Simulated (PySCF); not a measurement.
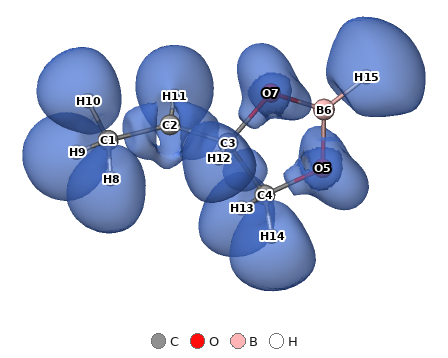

C4H8BO2 (SMILES C[CH][C@H]1COBO1) (doublet). Isosurface of the electron localisation function at 0.75 (blue), seen across its widest extent. Only the valence region is drawn (cores and ρ < 0.01 e/Å³ removed).

Geometry: GFN2-xTB.

Method: PySCF, UKS B3LYP, pcH-1 on B C H O, non-relativistic, mean-field spin-orbit, GIAO.

```xyz
15

C     2.2767   -0.4441    0.3010
C     0.8804   -0.1318    0.6615
C    -0.1026    0.3745   -0.3136
C    -1.2173   -0.6764   -0.6762
O    -2.4319   -0.0708   -0.3013
B    -2.1691    1.1564    0.2182
O    -0.8517    1.4647    0.2224
H     2.3836   -0.5915   -0.7721
H     2.6225   -1.3365    0.8244
H     2.9514    0.3699    0.5940
H     0.5704   -0.1969    1.6904
H     0.4011    0.7232   -1.2243
H    -1.0866   -1.6056   -0.1122
H    -1.2373   -0.8989   -1.7466
H    -2.9940    1.8718    0.6125
```

> Describe the localisation domains.

At this value the surface marks out one region between bonded C–C atoms (shared pairs), eight regions around hydrogen nuclei and two regions on O in which the atom's valence shell and bonds are merged.

Values along some short contacts:
B–O (1.35 Å): the ELF peaks at about 0.90 between the atoms, as expected for a short, strongly polar bond. C–O (1.41 Å): the ELF peaks at about 0.90 between the atoms; a shared but strongly polarised pair.

The PySCF run behind this (15 atoms in its input) took 1.8 min on one thread of Intel Xeon at 2.5 GHz, with a peak memory of 0.95 GiB. The host was shared, so the time is rough.
